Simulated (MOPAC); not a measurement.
# AlNH2BrF (SMILES [NH2][Al]([F])[Br]): PM6-D3

We compute a structure relaxation of AlNH2BrF. 

The calculation is run with MOPAC 23.2.5.

1 further run of the same task is left out (set aside as unsound or not needed).

**1. The system as given**

AlNH2BrF has 6 atoms, charge 0, and is taken as a singlet. As SMILES, `[NH2][Al]([F])[Br]`. All atoms were displaced at random from a relaxed shape. The run starts from this shape.

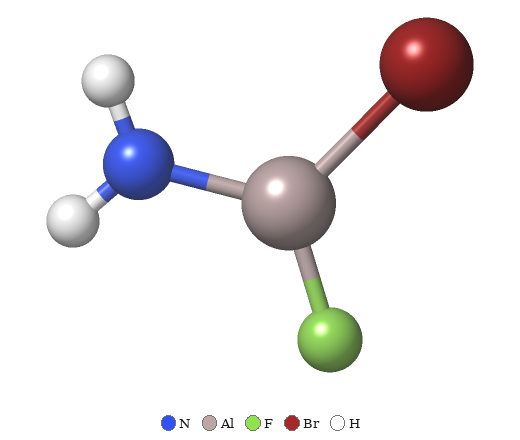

Viewed from a chosen angle; nitrogen blue, aluminium light grey, fluorine green, bromine red, hydrogen white.

**2. A geometry optimisation at PM6-D3**

Input file job.mop:

```
PM6-D3 PRECISE SINGLET EF GNORM=0.02 MULLIK CYCLES=300 DISP AUX(PRECISION=6) T=10M THREADS=1
PM6-D3 optimise
[NH2][Al]([F])[Br]
N     -0.193406 1     0.991559 1    -0.038239 1
Al     0.252849 1    -0.700043 1     0.129061 1
F      1.380309 1    -1.152545 1     1.206067 1
Br    -0.716121 1    -2.272232 1    -1.157141 1
H      0.204449 1     1.739690 1     0.486710 1
H     -0.895545 1     1.327918 1    -0.675667 1
```

Started as:

```
$ mopac job.mop
```

job.out:

```text
MOPAC v23.2.5
PM6-D3 CALCULATION RESULTS

 *  PM6-D3     - CORRECT DISPERSION USING D3 METHOD
 *  SINGLET    - SPIN STATE DEFINED AS A SINGLET
 *  PRECISE    - TIGHTER CRITERIA TO BE USED
 *  EF         - USE EF ROUTINE FOR MINIMUM SEARCH
 *  THREADS=1  - MULTI-THREADING NOT USED
 *  CYCLES=    - DO A MAXIMUM OF 300 STEPS
 *  GNORM      - EXIT WHEN GRADIENT NORM DROPS BELOW 0.020
 *  AUX        - OUTPUT AUXILIARY INFORMATION
 *  DISP       - PRINT DISPERSION AND HYDROGEN BOND ENERGIES
 *  MULLIK     - THE MULLIKEN ANALYSIS TO BE PERFORMED
PM6-D3 PRECISE SINGLET EF GNORM=0.02 MULLIK CYCLES=300 DISP AUX(PRECISION=6) T=10M THREADS=1
 PM6-D3 optimise
 [NH2][Al]([F])[Br]
   ATOM   CHEMICAL          X               Y               Z
  NUMBER   SYMBOL      (ANGSTROMS)     (ANGSTROMS)     (ANGSTROMS)

     1       N         -0.19340600  *   0.99155900  *  -0.03823900  *
     2      Al          0.25284900  *  -0.70004300  *   0.12906100  *
     3       F          1.38030900  *  -1.15254500  *   1.20606700  *
     4      Br         -0.71612100  *  -2.27223200  *  -1.15714100  *
     5       H          0.20444900  *   1.73969000  *   0.48671000  *
     6       H         -0.89554500  *   1.32791800  *  -0.67566700  *

          CARTESIAN COORDINATES

    NO.       ATOM           X           Y           Z

     1         N         -0.1934      0.9916     -0.0382
     2        Al          0.2528     -0.7000      0.1291
     3         F          1.3803     -1.1525      1.2061
     4        Br         -0.7161     -2.2722     -1.1571
     5         H          0.2044      1.7397      0.4867
     6         H         -0.8955      1.3279     -0.6757

           Empirical Formula: H2 N Al F Br  =     6 atoms

      MOLECULAR POINT GROUP   :   Cs

 SINGLET STATE CALCULATION

      RHF CALCULATION, NO. OF DOUBLY OCCUPIED LEVELS = 12

          Geometry optimization using EF

          DIAGONAL MATRIX USED AS START HESSIAN

 CYCLE:     1 TIME:   0.008 TIME LEFT: 10.00M  GRAD.:    34.519 HEAT: -135.3358
 CYCLE:     2 TIME:   0.008 TIME LEFT: 10.00M  GRAD.:    16.390 HEAT: -135.7062
 CYCLE:     3 TIME:   0.000 TIME LEFT: 10.00M  GRAD.:    15.391 HEAT: -135.8467
 CYCLE:     4 TIME:   0.000 TIME LEFT: 10.00M  GRAD.:    13.493 HEAT: -135.9153
 CYCLE:     5 TIME:   0.008 TIME LEFT: 10.00M  GRAD.:     4.298 HEAT: -135.9704
 CYCLE:     6 TIME:   0.000 TIME LEFT: 10.00M  GRAD.:     4.321 HEAT: -135.9739
 CYCLE:     7 TIME:   0.008 TIME LEFT: 10.00M  GRAD.:     2.851 HEAT: -135.9783
 CYCLE:     8 TIME:   0.000 TIME LEFT: 10.00M  GRAD.:     1.346 HEAT: -135.9826
 CYCLE:     9 TIME:   0.000 TIME LEFT: 10.00M  GRAD.:     1.242 HEAT: -135.9857
 CYCLE:    10 TIME:   0.008 TIME LEFT: 10.00M  GRAD.:     2.416 HEAT: -135.9983
 CYCLE:    11 TIME:   0.000 TIME LEFT: 10.00M  GRAD.:     2.115 HEAT: -136.0053
 CYCLE:    12 TIME:   0.008 TIME LEFT: 10.00M  GRAD.:     1.052 HEAT: -136.0114
 CYCLE:    13 TIME:   0.000 TIME LEFT: 10.00M  GRAD.:     0.875 HEAT: -136.0134
 CYCLE:    14 TIME:   0.000 TIME LEFT: 10.00M  GRAD.:     0.988 HEAT: -136.0161
 CYCLE:    15 TIME:   0.008 TIME LEFT: 10.00M  GRAD.:     0.738 HEAT: -136.0171
 CYCLE:    16 TIME:   0.000 TIME LEFT: 10.00M  GRAD.:     0.806 HEAT: -136.0199
 CYCLE:    17 TIME:   0.008 TIME LEFT: 10.00M  GRAD.:     0.764 HEAT: -136.0209
 CYCLE:    18 TIME:   0.000 TIME LEFT: 10.00M  GRAD.:     2.296 HEAT: -136.0254
 CYCLE:    19 TIME:   0.000 TIME LEFT: 10.00M  GRAD.:     3.229 HEAT: -136.0305
 CYCLE:    20 TIME:   0.016 TIME LEFT: 10.00M  GRAD.:     4.283 HEAT: -136.0367
 CYCLE:    21 TIME:   0.000 TIME LEFT: 10.00M  GRAD.:     2.953 HEAT: -136.0469
 CYCLE:    22 TIME:   0.008 TIME LEFT: 10.00M  GRAD.:     2.703 HEAT: -136.0651
 CYCLE:    23 TIME:   0.000 TIME LEFT: 10.00M  GRAD.:     3.295 HEAT: -136.0819
 CYCLE:    24 TIME:   0.000 TIME LEFT: 10.00M  GRAD.:     3.102 HEAT: -136.0962
 CYCLE:    25 TIME:   0.008 TIME LEFT: 10.00M  GRAD.:     3.909 HEAT: -136.1390
 CYCLE:    26 TIME:   0.008 TIME LEFT: 10.00M  GRAD.:     8.177 HEAT: -136.1498
 CYCLE:    27 TIME:   0.000 TIME LEFT: 10.00M  GRAD.:     4.389 HEAT: -136.1868
 CYCLE:    28 TIME:   0.000 TIME LEFT: 10.00M  GRAD.:     3.795 HEAT: -136.2378
 CYCLE:    29 TIME:   0.008 TIME LEFT: 10.00M  GRAD.:     3.964 HEAT: -136.2720
 CYCLE:    30 TIME:   0.000 TIME LEFT: 10.00M  GRAD.:     5.181 HEAT: -136.2763
 CYCLE:    31 TIME:   0.008 TIME LEFT: 10.00M  GRAD.:     4.195 HEAT: -136.2815
 CYCLE:    32 TIME:   0.000 TIME LEFT: 10.00M  GRAD.:     3.917 HEAT: -136.2827
 CYCLE:    33 TIME:   0.008 TIME LEFT: 10.00M  GRAD.:     4.511 HEAT: -136.2848
 CYCLE:    34 TIME:   0.000 TIME LEFT: 10.00M  GRAD.:     4.011 HEAT: -136.2990
 CYCLE:    35 TIME:   0.000 TIME LEFT: 10.00M  GRAD.:     3.876 HEAT: -136.3323
 CYCLE:    36 TIME:   0.008 TIME LEFT: 10.00M  GRAD.:     4.416 HEAT: -136.3400
 CYCLE:    37 TIME:   0.000 TIME LEFT: 10.00M  GRAD.:     3.193 HEAT: -136.3496
 CYCLE:    38 TIME:   0.000 TIME LEFT: 10.00M  GRAD.:     2.987 HEAT: -136.3537
 CYCLE:    39 TIME:   0.008 TIME LEFT: 10.00M  GRAD.:     2.918 HEAT: -136.3548
 CYCLE:    40 TIME:   0.000 TIME LEFT: 10.00M  GRAD.:     2.861 HEAT: -136.3551
 CYCLE:    41 TIME:   0.008 TIME LEFT: 10.00M  GRAD.:     2.868 HEAT: -136.3553
 CYCLE:    42 TIME:   0.000 TIME LEFT: 10.00M  GRAD.:     2.857 HEAT: -136.3554
 CYCLE:    43 TIME:   0.000 TIME LEFT: 10.00M  GRAD.:     2.922 HEAT: -136.3554
 CYCLE:    44 TIME:   0.008 TIME LEFT: 10.00M  GRAD.:     2.771 HEAT: -136.3791
 CYCLE:    45 TIME:   0.000 TIME LEFT: 10.00M  GRAD.:     4.639 HEAT: -136.3987
 CYCLE:    46 TIME:   0.008 TIME LEFT: 10.00M  GRAD.:     3.895 HEAT: -136.4013
 CYCLE:    47 TIME:   0.000 TIME LEFT: 10.00M  GRAD.:    10.209 HEAT: -136.4885
 CYCLE:    48 TIME:   0.008 TIME LEFT: 10.00M  GRAD.:    11.088 HEAT: -136.5559
 CYCLE:    49 TIME:   0.000 TIME LEFT: 10.00M  GRAD.:     1.812 HEAT: -136.6130
 CYCLE:    50 TIME:   0.008 TIME LEFT: 10.00M  GRAD.:     1.033 HEAT: -136.6176
 CYCLE:    51 TIME:   0.008 TIME LEFT: 10.00M  GRAD.:     1.652 HEAT: -136.6169
 CYCLE:    52 TIME:   0.000 TIME LEFT: 10.00M  GRAD.:     0.626 HEAT: -136.6205
 CYCLE:    53 TIME:   0.008 TIME LEFT: 10.00M  GRAD.:     0.379 HEAT: -136.6211
 CYCLE:    54 TIME:   0.000 TIME LEFT: 10.00M  GRAD.:     0.084 HEAT: -136.6213
 CYCLE:    55 TIME:   0.000 TIME LEFT: 10.00M  GRAD.:     0.004 HEAT: -136.6213

     GRADIENT =  0.00419 IS LESS THAN CUTOFF =  0.02000

 -------------------------------------------------------------------------------
 PM6-D3 PRECISE SINGLET EF GNORM=0.02 MULLIK CYCLES=300 DISP AUX(PRECISION=6) T=10M THREADS=1
 PM6-D3 optimise
 [NH2][Al]([F])[Br]

     GEOMETRY OPTIMISED USING EIGENVECTOR FOLLOWING (EF).
     SCF FIELD WAS ACHIEVED

                              PM6-D3 CALCULATION

          FINAL HEAT OF FORMATION =       -136.62133 KCAL/MOL =    -571.62364 KJ/MOL

          TOTAL ENERGY            =     -22169.45254 KCAL/MOL = ELECTRONIC ENERGY + CORE-CORE REPULSION
          ENERGY OF ATOMS         =      22033.67202 KCAL/MOL
                              SUM =       -135.78053 KCAL/MOL
          DISPERSION ENERGY       =         -0.82360 KCAL/MOL
          H-BOND ENERGY           =         -0.01720 KCAL/MOL
                              SUM =       -136.62133 KCAL/MOL = FINAL HEAT OF FORMATION

          TOTAL ENERGY            =       -961.35845 EV
          ELECTRONIC ENERGY       =      -2039.10380 EV
          CORE-CORE REPULSION     =       1077.74535 EV
          COSMO AREA              =        116.82 SQUARE ANGSTROMS
          COSMO VOLUME            =        104.63 CUBIC ANGSTROMS

          GRADIENT NORM           =          0.00419          =       0.00171 PER ATOM
          IONIZATION POTENTIAL    =         10.352227 EV
          HOMO LUMO ENERGIES (EV) =        -10.352  1.163
          NO. OF FILLED LEVELS    =         12
          MOLECULAR WEIGHT        =        141.9064         POINT GROUP:  C1

          MOLECULAR DIMENSIONS (Angstroms)

            Atom       Atom       Distance
            H     5   Br     4     4.35843
            H     6    F     3     3.69634
            H     6    N     1     0.29269

          SCF CALCULATIONS        =         69

          WALL-CLOCK TIME         =      0.211 SECONDS
          COMPUTATION TIME        =      0.207 SECONDS

   ATOM   CHEMICAL          X               Y               Z
  NUMBER   SYMBOL      (ANGSTROMS)     (ANGSTROMS)     (ANGSTROMS)

     1       N         -0.29510637  *   0.96343047  *   0.02469634  *
     2      Al          0.24930098  *  -0.69967428  *   0.13032700  *
     3       F          1.39725026  *  -1.16321938  *   1.19379185  *
     4      Br         -0.71008451  *  -2.24510406  *  -1.14773775  *
     5       H          0.31195371  *   1.70369445  *   0.38793790  *
     6       H         -0.73286784  *   1.27166693  *  -0.84849002  *

                             CARTESIAN COORDINATES

   1    N       -0.295106373     0.963430474     0.024696340
   2   Al        0.249300984    -0.699674278     0.130326998
   3    F        1.397250258    -1.163219382     1.193791854
   4   Br       -0.710084508    -2.245104057    -1.147737746
   5    H        0.311953713     1.703694448     0.387937901
   6    H       -0.732867840     1.271666930    -0.848490015

           Empirical Formula: H2 N Al F Br  =     6 atoms

      MOLECULAR POINT GROUP   :   C1

                  EIGENVALUES
 -39.18292 -30.50074 -27.33844 -17.02321 -16.65359 -15.28717 -14.92154 -14.48332
 -13.10162 -11.29290 -11.01637 -10.35223   1.16275   1.52759   3.29588   3.96646
   6.47668   6.77813  90.93823  92.10498  92.63811  92.87743  94.13497 114.91832
 115.37315 115.38134 116.17396 116.35311

              NET ATOMIC CHARGES AND DIPOLE CONTRIBUTIONS

  ATOM NO.   TYPE          CHARGE      No. of ELECS.   s-Pop       p-Pop       d-Pop
    1          N          -0.712201        5.7122     1.54939     4.16282
    2         Al           0.906615        2.0934     0.79170     1.22995     0.07173
    3          F          -0.408839        7.4088     1.96460     5.44424
    4         Br          -0.290007        7.2900     1.98375     5.30246     0.00380
    5          H           0.251042        0.7490     0.74896
    6          H           0.253391        0.7466     0.74661
 DIPOLE           X         Y         Z       TOTAL
 POINT-CHG.    -0.175     2.671    -0.827     2.802
 HYBRID         0.371    -0.101    -0.527     0.653
 SUM            0.196     2.570    -1.355     2.912

          ATOMIC ORBITAL ELECTRON POPULATIONS

     Atom    s        px        py        pz      x^2-y^2     xz        z^2       yz        xy
    1  N   1.54939   1.50929   1.25055   1.40297
    2 Al   0.79170   0.34739   0.53022   0.35235   0.01735   0.01167   0.01143   0.01509   0.01619
    3  F   1.96460   1.73774   1.93388   1.77263
    4 Br   1.98375   1.84492   1.69906   1.75847   0.00061   0.00070   0.00028   0.00137   0.00084
    5  H   0.74896
    6  H   0.74661

           MULLIKEN POPULATION ANALYSIS

        MULLIKEN POPULATIONS AND CHARGES

      NO.  ATOM   POPULATION      CHARGE
        1    N     6.087075     -1.087075
        2   Al     1.504957      1.495043
        3    F     7.495925     -0.495925
        4   Br     7.488057     -0.488057
        5    H     0.712591      0.287409
        6    H     0.711396      0.288604

          Chemical-Potential Equalization

          Energy                    =                  NaN   kcal/mol
          Pot(1)                    =                  NaN   eV
          Dipole correction(1)      =                  NaN   au

 *                    *
 * JOB ENDED NORMALLY *
 *                    *

 TOTAL JOB TIME:             0.21 SECONDS

 == MOPAC DONE ==
```

It took 0.24 s on 1 thread of Arm Neoverse V1, shared host.

Steps, from the record of the run:

```tsv
step	energy from the first frame kept (eV)	largest force (eV/Å)
0	0.0000	0.8527
3	-0.0251	0.4151
6	-0.0279	0.0655
9	-0.0287	0.0754
12	-0.0294	0.0203
15	-0.0297	0.0248
18	-0.0301	0.1035
21	-0.0316	0.0898
24	-0.0348	0.1311
27	-0.0391	0.1307
30	-0.0410	0.1418
33	-0.0418	0.1290
36	-0.0440	0.0857
39	-0.0442	0.0835
42	-0.0442	0.0828
45	-0.0462	0.0892
48	-0.0554	0.0541
51	-0.0557	0.0177
54	-0.0557	0.0001
```

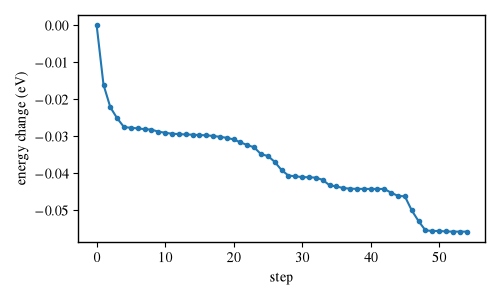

Energy along the run.

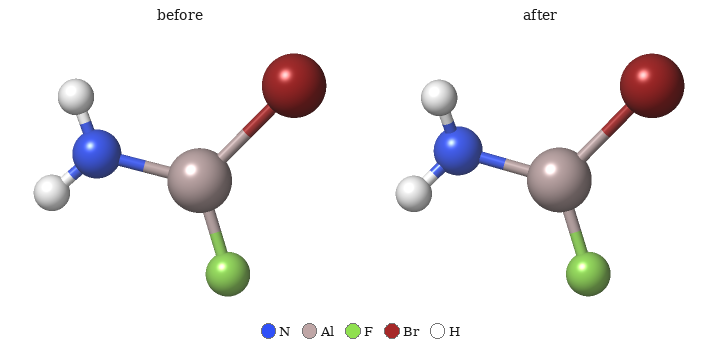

Before and after, at one scale.

After the run. Bond lengths: N1–Al2 1.753 Å, Al2–F3 1.632 Å, Al2–Br4 2.223 Å, N1–H5 1.024 Å, N1–H6 1.024 Å. Angles: N1–Al2–F3 121.8°, N1–Al2–Br4 119.4°, F3–Al2–Br4 118.7°, Al2–N1–H5 118.7°, Al2–N1–H6 118.0°, H5–N1–H6 109.8°.

**3. Outcome**

At PM6-D3:

```
               quantity            value
total energy at the end     -35.32927 Eh
          dipole moment           2.91 D
            HOMO energy        -10.35 eV
            LUMO energy          1.16 eV
          HOMO–LUMO gap         11.52 eV
      dispersion energy     -3.45 kJ/mol
      heat of formation  -136.6 kcal/mol
```

In words: At the final geometry: Bond lengths: N1–Al2 1.753 Å, Al2–F3 1.632 Å, Al2–Br4 2.223 Å, N1–H5 1.024 Å, N1–H6 1.024 Å. Angles: N1–Al2–F3 121.8°, N1–Al2–Br4 119.4°, F3–Al2–Br4 118.7°, Al2–N1–H5 118.7°, Al2–N1–H6 118.0°, H5–N1–H6 109.8°. The optimisation took 54 steps and changed the energy by -0.056 eV. Mulliken charges run from -1.09 on N1 to +1.50 on Al2.
